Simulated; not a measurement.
**Au/1 ML Cr on Au(001), 2 substrate layers, relaxed: exchange against strain, a fit and a prediction**

How does one exchange coupling of Au/1 ML Cr on Au(001), 2 substrate layers, relaxed follow strain? One row of the series is withheld as a test of the fit.

Method: PBE; plane-wave spin-polarised DFT, collinear, PAW, exchange couplings from one run's states; PAW set soft_1.

In doubt: couplings from runs with rigid moments are approximate, which bears on exchange couplings and what follows from them.

### Step 1. The structure

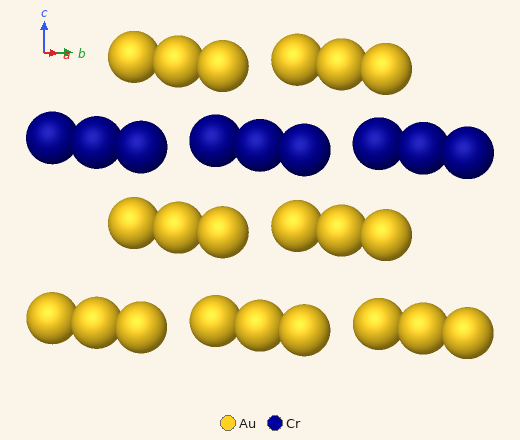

The starting structure, seen from the side, with the c axis up (gold yellow, chromium blue). 1×2×1 cells are drawn. Some periodic images of atoms are drawn too.

The cell holds 8 atoms: 6 Au and 2 Cr. Its edges and angles: a = 5.756 Å, b = 4.070 Å, c = 19.641 Å, α = 90.0°, β = 90.0°, γ = 45.0°. Relaxed from a cell built as: pseudomorphic film on a typed substrate lattice, hard-sphere layer spacings, unrelaxed, 14 A of vacuum. Vacuum lies along c.

### Step 2. The reference run

Contents of input.yaml:

```yaml
crystal:
  lattice:
    - [5.75585, 0.0, 0.0]
    - [2.877925, 2.877925, 0.0]
    - [0.0, 0.0, 19.6414]
  atoms:
    - { symbol: Au, position: [0.0, 0.0, 0.34713241] }
    - { symbol: Au, position: [0.5, 0.0, 0.34713241] }
    - { symbol: Au, position: [0.0, 0.5, 0.45866255] }
    - { symbol: Au, position: [0.5, 0.5, 0.45866255] }
    - { symbol: Cr, position: [0.0, 0.0, 0.55537481], spin: 3.3 }
    - { symbol: Cr, position: [0.5, 0.0, 0.55537481], spin: -3.3 }
    - { symbol: Au, position: [0.0, 0.5, 0.65063221] }
    - { symbol: Au, position: [0.5, 0.5, 0.65063221] }
magnetization:
  spin_polarized: true
kpoints:
  mp_grid: { grid: [6, 12, 1] }
  band_path:
    path:
      - [0.0, 0.0, 0.0]
      - [-0.5, -0.5, 0.0]
      - [0.0, -0.5, 0.0]
      - [0.0, 0.0, 0.0]
    npoints: 11
hamiltonian:
  xc: pbe
  pseudopotentials: { kind: paw, paw: { folder: soft_1 } }
scf:
  occupations: { method: fermi_dirac, width: 0.1 }
  lower_state_search: "off"
output:
  write_bands: true
  eigenstates:
    nscf_kmesh: { grid: [8, 16, 1] }
    top_band: c142
    exchange_couplings: { magnetic: [{ species: Cr }], moments: rigid }
checkpoint:
  read: ground.run
```

Command:

```console
$ dft run input.yaml --threads 4 --pin off --max-ram 8192MiB --backend cpu --events-out ev --progress --plain --runs-dir out
```

Numbers of over 12 decimals in the logs are rounded to 6 here.

The log of the run:

```text
[...]
k-point 0 ↑: bands = [... 67 lower, 4.0744, 4.2425, 4.2425, 4.9689, 6.5247, 6.6782, 6.6782, 6.8183, ... 15 higher]
  k-point 1 ↑: bands = [... 67 lower, 3.9076, 4.2418, 4.2708, 5.1619, 6.2536, 6.4372, 6.5962, 6.7629, ... 15 higher]
  k-point 2 ↑: bands = [... 67 lower, 3.9202, 4.2431, 4.2550, 5.5654, 5.9604, 5.9820, 6.1862, 6.4130, ... 15 higher]
  k-point 15 ↓: bands = [... 67 lower, 3.7936, 3.9043, 4.0423, 4.6255, 4.8749, 5.3712, 6.5070, 6.5803, ... 15 higher]
[key lines of the parts left out:]
SCF converged after 3 iterations
Magnetization: -0.0000 μB (71.0000 up, 71.0000 down)
Free energy (F): -85661.079766 eV
Fermi energy:    5.056755 eV
```

Wall time 8.1 min (4 threads of Arm Neoverse N1, shared host); peak memory 2.8 GiB; 32 min of CPU time.

The state is antiferromagnetic, the couplings are taken by the formula for rigid moments, and E = −Σ J_ij e_i·e_j over ordered pairs of unit vectors. The series follows the Cr–Cr pairs at 2.88 Å that are the strongest in this run. The other runs scale the plane of the sheet and the atoms with it by 1 + ε, without relaxing, and converge the same order anew.

### Step 3. The series

| strain ε (%) | J (meV) | mean-field temperature (K) | largest moment (μB) | cheapest rotation on the mesh | gap |
| --- | --- | --- | --- | --- | --- |
| -4 | -50.23 | 1704 | 3.13 | not negative | none |
| -2 | ? | ? | ? | ? | ? |
| 0 | -43.82 | 1506 | 3.32 | not negative | none |
| +2 | -40.42 | 1406 | 3.40 | not negative | none |

The cheapest rotation is the lowest energy of a small turn of the moments; a negative one marks a state that is not the lowest by its couplings. Wanted: J at strain ε = -2 %.

### Step 4. The fit

J is a net of several terms, and no law is assured; as a first guess try a power of the distance, |J| ∝ d^(−n), a straight line of ln|J| against ln(1 + ε): ln|J| = a + b ln(1 + ε), with n = −b.

| x = ln(1 + ε) | y = ln\|J\| | x − x̄ | y − ȳ | fit |
| --- | --- | --- | --- | --- |
| -0.04082 | 3.917 | -0.0338 | 0.118 | 3.919 |
| 0 | 3.780 | 0.00701 | -0.0186 | 3.774 |
| 0.01980 | 3.699 | 0.0268 | -0.0994 | 3.704 |

With x̄ = -0.007006 and ȳ = 3.799, least squares gives b = Σ(x − x̄)(y − ȳ)/Σ(x − x̄)² = -3.548 and a = ȳ − b x̄ = 3.774. At x = -0.02020 the line gives y = 3.845, so J = -46.8 meV.

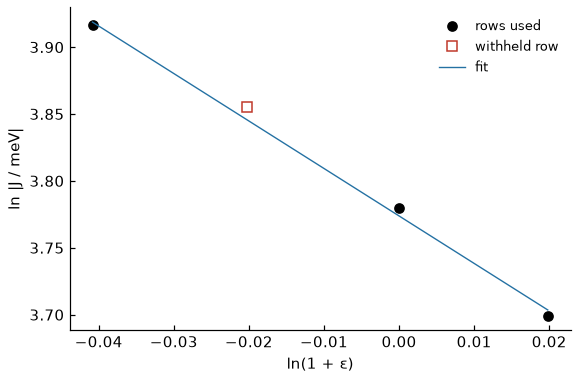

The straight-line fit, with the withheld run beside it.

### Step 5. Results

```
J predicted by the fit                     : -46.8 meV
J of the withheld run                      : -47.3 meV
mean-field temperature of the withheld run : 1610 K
largest moment of the withheld run         : 3.23 μB
its cheapest rotation and gap              : not negative, none
```

**Reading.** The fit predicts -46.8 meV, and the withheld run gave -47.3 meV: a miss of under 1 %. The line holds the rows used within 1 % of J. The mean exponent is n = 3.5; between neighbouring rows it runs from 3.3 to 4.1. In 4 of the 4 runs the program gave no Tyablikov temperature (low dimensional). At constrained moments the reference run gives -47.1 meV for these pairs.

To bear in mind: Computed site moments are counted inside spheres whose size follows the cell. Couplings at rigid moments can miss size and sign. Atoms were strained with the cell and not relaxed. Temperatures are mean-field values for classical spins, which lie above the model's own transition. Against total energies, these couplings put the other orders at 198 meV («antiferro q=(0,1/2,0) +−», self-consistent 209) and 352 meV («ferro +», self-consistent 383) a magnetic atom above «antiferro q=(1/2,1/2,0) +−» (free energies at a smearing of 0.1 eV; pairs out to 8.6 Å, the last 1 Å of which moves the sums by up to 1.6 meV; q in fractions of the reciprocal vectors of the smallest cell). The program's own search for lower states was off in the run that this rests on.

[Logs and program files are shortened in this print: banners, set-up blocks, solver, clock and traceback lines can be left out without a mark of their own.]

[Logs are printed without paths, hosts, clocks, repeated set-up lines and the standing remarks that a program may print on its own settings, such as how far it seeks lower states.]

[Hosts, paths, dates, database ids (printed as entryN), source tags and the programs' standing remarks are cut or masked in the printed files.]

[Where a cell is said to come from a database of computed structures, the database is the Materials Project.]
